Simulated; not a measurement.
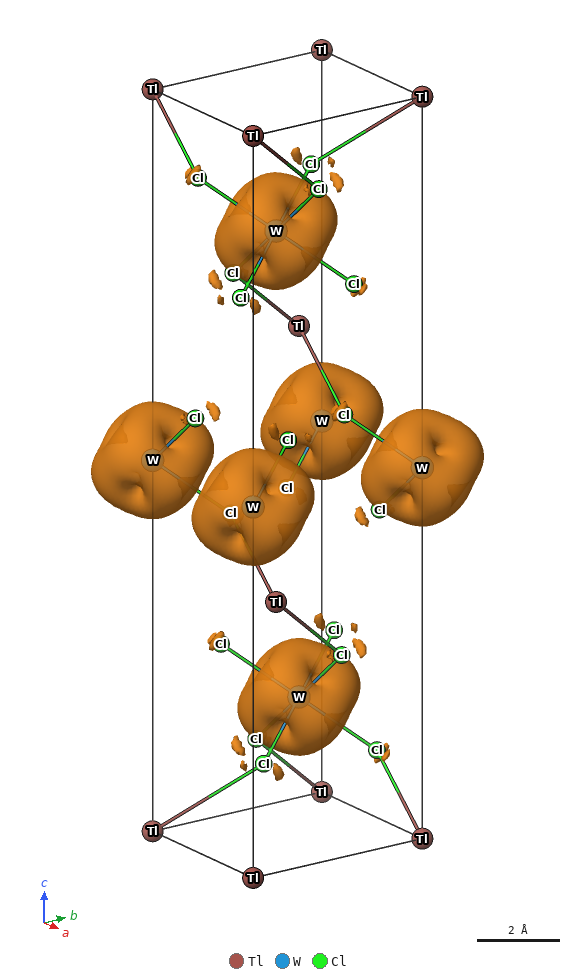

*TlWCl6. Isosurface of the magnetisation density (up minus down) at +0.015 e/Å³ (orange), seen slightly off an axis. Sticks mark near contacts.*

Space group R-3; a structure generated by program, which may or may not match a known phase; changed on purpose from its base cell (volume × 0.94, shape and atoms relaxed); spin-polarised.

Level of theory: DFT PBE, scalar-relativistic, plane waves, PAW.

Core electrons are frozen (PAW), and the valence fields are smoothed inside the atomic spheres.

```yaml
crystal:
  lattice:
    - [-3.34343, 5.79099, 0.00000]
    - [6.68686, 0.00000, 0.00000]
    - [0.00000, 0.00000, -18.51288]
  atoms:
    - { symbol: Tl, position: [0.33333, 0.66667, 0.66667] }
    - { symbol: Tl, position: [0.66667, 0.33333, 0.33333] }
    - { symbol: Tl, position: [0.00000, 0.00000, 0.00000] }
    - { symbol: W, position: [0.66667, 0.33333, 0.83333] }
    - { symbol: W, position: [0.00000, 0.00000, 0.50000] }
    - { symbol: W, position: [0.33333, 0.66667, 0.16667] }
    - { symbol: Cl, position: [0.60031, 0.58084, 0.90603] }
    - { symbol: Cl, position: [0.93364, 0.24750, 0.57269] }
    - { symbol: Cl, position: [0.26697, 0.91417, 0.23936] }
    - { symbol: Cl, position: [0.73303, 0.08583, 0.76064] }
    - { symbol: Cl, position: [0.06636, 0.75250, 0.42731] }
    - { symbol: Cl, position: [0.39969, 0.41916, 0.09397] }
    - { symbol: Cl, position: [0.98053, 0.39969, 0.90603] }
    - { symbol: Cl, position: [0.31386, 0.06636, 0.57269] }
    - { symbol: Cl, position: [0.64720, 0.73303, 0.23936] }
    - { symbol: Cl, position: [0.35280, 0.26697, 0.76064] }
    - { symbol: Cl, position: [0.68614, 0.93364, 0.42731] }
    - { symbol: Cl, position: [0.01947, 0.60031, 0.09397] }
    - { symbol: Cl, position: [0.41916, 0.01947, 0.90603] }
    - { symbol: Cl, position: [0.75250, 0.68614, 0.57269] }
    - { symbol: Cl, position: [0.08583, 0.35280, 0.23936] }
    - { symbol: Cl, position: [0.91417, 0.64720, 0.76064] }
    - { symbol: Cl, position: [0.24750, 0.31386, 0.42731] }
    - { symbol: Cl, position: [0.58084, 0.98053, 0.09397] }
```

**Describe the spin distribution.**

The largest spin moments sit on W: +0.6 μB (×3) in one cell of 24 atoms: parallel main moments, as they must be, since the calculation's own cell holds one magnetic site. The cell of the calculation (8 atoms) carries 1.0 μB of net spin moment.

Cost: the PBE fixed-volume relaxation behind this (8 atoms in its input) needed 74 s of wall time on 4 threads of Intel Xeon Platinum 8259CL (Skylake/Cascade Lake), with a peak memory of 1.1 GiB. The command was `dft run input.yaml --threads 4 --pin off --max-ram 8192MiB --backend cpu --events-out ev --progress --plain --runs-dir out`. The host was shared, and the program was a development build.
